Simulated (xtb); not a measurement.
## Energy and gradient calculation of C$_{6}$O$_{6}$Ta (charge −1)

The run: energy and gradient calculation of C$_{6}$O$_{6}$Ta, charge −1, SMILES [O+]#[C-]->[Ta-](<-[C-]#[O+])(<-[C-]#[O+])(<-[C-]#[O+])(<-[C-]#[O+])<-[C-]#[O+]. Method and program: GFN1-xTB (xtb 6.7.1).

The geometry was optimised with GFN1-xTB.

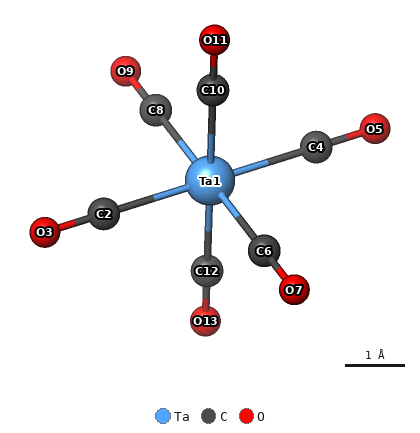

*The structure (ball-and-stick view, seen at a tilt; atoms are numbered from 1 in the order of the input). Sticks mark near contacts.*

## Input file (coord)
```
$coord
      0.000245664396     -0.000132280829      0.000056691784  ta
     -0.017026432383     -0.004724315312      3.873050384204  c
     -0.027193158933     -0.007029781184      6.020365076878  o
      0.016799665248      0.004743212573     -3.872937000637  c
      0.025756967079      0.007558904499     -6.020270590572  o
      3.873201562294      0.017744528310      0.016138261104  c
      6.020497357706      0.027892357599      0.024320775224  o
     -3.872710233502     -0.017876809139     -0.016459514545  c
     -6.019987131653     -0.027684487726     -0.025605788989  o
     -0.017725631049      3.872861411592      0.004799904357  c
     -0.027778974032      6.020195001527      0.007558904499  o
      0.017971295445     -3.873125973249     -0.004346370087  c
      0.027967946644     -6.020440665923     -0.006632938697  o
$end
```

## File .CHRG
```
-1
```

## File .UHF
```
0
```

Launch command:
```bash
xtb coord --acc 3 --gfn 1 --grad -P 1 > run.log
```

## Log
```
* xtb version 6.7.1
   ID    Z sym.   atoms
    1   73 ta     1
    2    6 c      2, 4, 6, 8, 10, 12
    3    8 o      3, 5, 7, 9, 11, 13

           -------------------------------------------------
          |                Calculation Setup                |
           -------------------------------------------------

          program call               : xtb coord --acc 3 --gfn 1 --grad -P 1
          coordinate file            : coord
          omp threads                :                     1

           -------------------------------------------------
          |                 G F N 1 - x T B                 |
           -------------------------------------------------

      * Hamiltonian:
        H0-scaling (s, p, d)           1.850000    2.250000    2.000000
        zeta-weighting                 0.000000
      * Dispersion:
        s8                             2.400000
        a1                             0.630000
        a2                             5.000000
        s9                             0.000000
      * Repulsion:
        kExp                           1.500000
        rExp                           1.000000
      * Coulomb:
        alpha                          2.000000
        third order                    atomic
        anisotropic                    false
      * Halogen bond correction:
        rad-scale                      1.300000
        damping                        0.440000

          ...................................................
          :                      SETUP                      :
          :.................................................:
          :  # basis functions                  58          :
          :  # atomic orbitals                  57          :
          :  # shells                           27          :
          :  # electrons                        66          :
          :  # halogen bonds                     0          :
          :  max. iterations                   250          :
          :  Hamiltonian                  GFN1-xTB          :
          :  restarted?                      false          :
          :  GBSA solvation                  false          :
          :  PC potential                    false          :
          :  electronic temp.          300.0000000     K    :
          :  accuracy                    3.0000000          :
          :  -> integral cutoff          0.2022879E+02      :
          :  -> integral neglect         0.3000000E-07      :
          :  -> SCF convergence          0.3000000E-05 Eh   :
          :  -> wf. convergence          0.6000000E-04 e    :
          :  Broyden damping             0.4000000          :
          :  net charge                         -1          :
          :  unpaired electrons                  0          :
          ...................................................

 iter      E             dE          RMSdq      gap      omega  full diag
   1    -43.3855102 -0.433855E+02  0.137E+01    4.70       0.0  T
   2    -43.5867863 -0.201276E+00  0.585E+00    3.68       1.0  T
   3    -43.5870462 -0.259927E-03  0.218E+00    3.40       1.0  T
   4    -43.5993671 -0.123209E-01  0.886E-01    3.36       1.0  T
   5    -43.6024620 -0.309489E-02  0.139E-01    3.38       1.0  T
   6    -43.6026894 -0.227397E-03  0.120E-02    3.39       2.3  T
   7    -43.6026898 -0.446497E-06  0.199E-03    3.39      13.9  T
   8    -43.6026898 -0.348584E-07  0.502E-04    3.39      55.2  T
   9    -43.6026898 -0.119456E-08  0.106E-04    3.39     260.7  T

   *** convergence criteria satisfied after 9 iterations ***

         #    Occupation            Energy/Eh            Energy/eV
      -------------------------------------------------------------
         1        2.0000           -0.7484961             -20.3676
       ...           ...                  ...                  ...
        27        2.0000           -0.4038978             -10.9906
        28        2.0000           -0.3921633             -10.6713
        29        2.0000           -0.3921570             -10.6711
        30        2.0000           -0.3921503             -10.6710
        31        2.0000           -0.3082733              -8.3885
        32        2.0000           -0.3082711              -8.3885
        33        2.0000           -0.3082691              -8.3884 (HOMO)
        34                         -0.1835514              -4.9947 (LUMO)
        35                         -0.1835425              -4.9944
        36                         -0.1835356              -4.9943
        37                         -0.1759170              -4.7869
        38                         -0.1759095              -4.7867
       ...                                ...                  ...
        57                          1.3094853              35.6329
      -------------------------------------------------------------
                  HL-Gap            0.1247177 Eh            3.3937 eV
             Fermi-level           -0.2459102 Eh           -6.6916 eV

 SCC (total)                   0 d,  0 h,  0 min,  0.048 sec
 SCC setup                      ...        0 min,  0.000 sec (  0.607%)
 Dispersion                     ...        0 min,  0.000 sec (  0.183%)
 classical contributions        ...        0 min,  0.000 sec (  0.067%)
 integral evaluation            ...        0 min,  0.012 sec ( 24.263%)
 iterations                     ...        0 min,  0.012 sec ( 24.602%)
 molecular gradient             ...        0 min,  0.023 sec ( 49.038%)
 printout                       ...        0 min,  0.001 sec (  1.155%)

         :::::::::::::::::::::::::::::::::::::::::::::::::::::
         ::                     SUMMARY                     ::
         :::::::::::::::::::::::::::::::::::::::::::::::::::::
         :: total energy             -43.109963288264 Eh    ::
         :: gradient norm              0.000062136720 Eh/a0 ::
         :: HOMO-LUMO gap              3.393741673591 eV    ::
         ::.................................................::
         :: SCC energy               -43.602689847293 Eh    ::
         :: -> electrostatic           0.173653674936 Eh    ::
         :: repulsion energy           0.501007436113 Eh    ::
         :: dispersion energy         -0.008280877085 Eh    ::
         :: halogen bond corr.         0.000000000000 Eh    ::
         :: add. restraining           0.000000000000 Eh    ::
         :: total charge              -1.000000000000 e     ::
         :::::::::::::::::::::::::::::::::::::::::::::::::::::

           -------------------------------------------------
          |                Property Printout                |
           -------------------------------------------------

    * Orbital Energies and Occupations

         #    Occupation            Energy/Eh            Energy/eV
      -------------------------------------------------------------
         1        2.0000           -0.7484961             -20.3676
       ...           ...                  ...                  ...
        21        2.0000           -0.5298320             -14.4175
        22        2.0000           -0.5279560             -14.3664
        23        2.0000           -0.5279558             -14.3664
        24        2.0000           -0.5279534             -14.3663
        25        2.0000           -0.4902310             -13.3399
        26        2.0000           -0.4038980             -10.9906
        27        2.0000           -0.4038978             -10.9906
        28        2.0000           -0.3921633             -10.6713
        29        2.0000           -0.3921570             -10.6711
        30        2.0000           -0.3921503             -10.6710
        31        2.0000           -0.3082733              -8.3885
        32        2.0000           -0.3082711              -8.3885
        33        2.0000           -0.3082691              -8.3884 (HOMO)
        34                         -0.1835514              -4.9947 (LUMO)
        35                         -0.1835425              -4.9944
        36                         -0.1835356              -4.9943
        37                         -0.1759170              -4.7869
        38                         -0.1759095              -4.7867
        39                         -0.1759042              -4.7866
        40                         -0.1605413              -4.3686
        41                         -0.1605396              -4.3685
        42                         -0.1605392              -4.3685
        43                         -0.0685685              -1.8658
        44                         -0.0685603              -1.8656
       ...                                ...                  ...
        57                          1.3094853              35.6329
      -------------------------------------------------------------
                  HL-Gap            0.1247177 Eh            3.3937 eV
             Fermi-level           -0.2459102 Eh           -6.6916 eV

  Mulliken/CM5 charges         n(s)   n(p)   n(d)
     1ta   -1.39565 -0.81593   0.699  0.584  5.113
     2c     0.39351  0.34832   1.289  2.318  0.000
     3o    -0.32757 -0.37900   1.720  4.608  0.000
     4c     0.39351  0.34832   1.289  2.318  0.000
     5o    -0.32757 -0.37900   1.720  4.608  0.000
     6c     0.39351  0.34832   1.289  2.318  0.000
     7o    -0.32757 -0.37900   1.720  4.608  0.000
     8c     0.39351  0.34833   1.289  2.318  0.000
     9o    -0.32756 -0.37899   1.720  4.608  0.000
    10c     0.39351  0.34832   1.289  2.318  0.000
    11o    -0.32757 -0.37900   1.720  4.608  0.000
    12c     0.39351  0.34832   1.289  2.318  0.000
    13o    -0.32757 -0.37900   1.720  4.608  0.000

Wiberg/Mayer (AO) data.
largest (>0.10) Wiberg bond orders for each atom

 ---------------------------------------------------------------------------
     #   Z sym  total        # sym  WBO       # sym  WBO       # sym  WBO
 ---------------------------------------------------------------------------
     1  73 ta   6.495 --     4 c    0.935    10 c    0.935     6 c    0.935
                            12 c    0.935     2 c    0.935     8 c    0.935
                             9 o    0.148    11 o    0.148     5 o    0.148
                             3 o    0.148    13 o    0.148     7 o    0.148
     2   6 c    3.328 --     3 o    2.156     1 ta   0.935
     3   8 o    2.370 --     2 c    2.156     1 ta   0.148
     4   6 c    3.328 --     5 o    2.156     1 ta   0.935
     5   8 o    2.369 --     4 c    2.156     1 ta   0.148
     6   6 c    3.328 --     7 o    2.156     1 ta   0.935
     7   8 o    2.370 --     6 c    2.156     1 ta   0.148
     8   6 c    3.328 --     9 o    2.156     1 ta   0.935
     9   8 o    2.370 --     8 c    2.156     1 ta   0.148
    10   6 c    3.328 --    11 o    2.156     1 ta   0.935
    11   8 o    2.369 --    10 c    2.156     1 ta   0.148
    12   6 c    3.328 --    13 o    2.156     1 ta   0.935
    13   8 o    2.370 --    12 c    2.156     1 ta   0.148
 ---------------------------------------------------------------------------

Topologies differ in total number of bonds
Writing topology from bond orders to xtbtopo.mol

 dipole moment from electron density (au)
     X       Y       Z
  -0.0002  -0.0001   0.0001  total (Debye):    0.001

           -------------------------------------------------
          | TOTAL ENERGY              -43.109963288264 Eh   |
          | GRADIENT NORM               0.000062136720 Eh/α |
          | HOMO-LUMO GAP               3.393741673591 eV   |
           -------------------------------------------------

------------------------------------------------------------------------
------------------------------------------------------------------------
 total:
 *  cpu-time:     0 d,  0 h,  0 min,  0.066 sec
 * ratio c/w:     0.982 speedup
 SCF:
 *  cpu-time:     0 d,  0 h,  0 min,  0.047 sec
 * ratio c/w:     0.978 speedup
```

## Standard error
```
normal termination of xtb
```

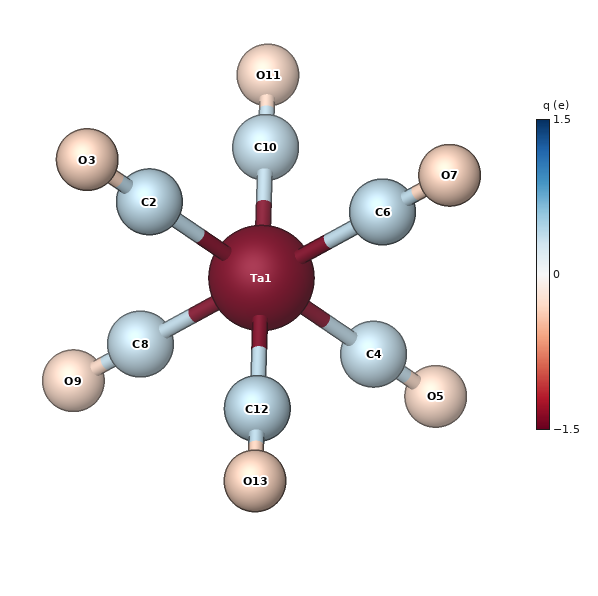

*Mulliken charges, as the colour of each atom (ball-and-stick view, seen at a tilt; atoms are numbered from 1 in the order of the input).*

By element: Ta −1.40, C +0.39 and O −0.33 e.

## Summary

```tsv
quantity	value
outcome	converged
electrons treated	66
total energy	−43.109963 hartree
dispersion energy	−0.008281 hartree
basis functions	58
largest force	0.001 eV/Å
HOMO	−8.39 eV
LUMO	−4.99 eV
hardware	1 thread of Intel Xeon @ 2.50GHz (Skylake/Cascade Lake), 189 GiB of memory available, shared host
peak memory	0.071 GiB
```

## Remarks

Settings chosen away from the usual ones: method = gfn1-xtb; task = gradient; x = {"accuracy": 3}; geo = {"prev": "A"}.
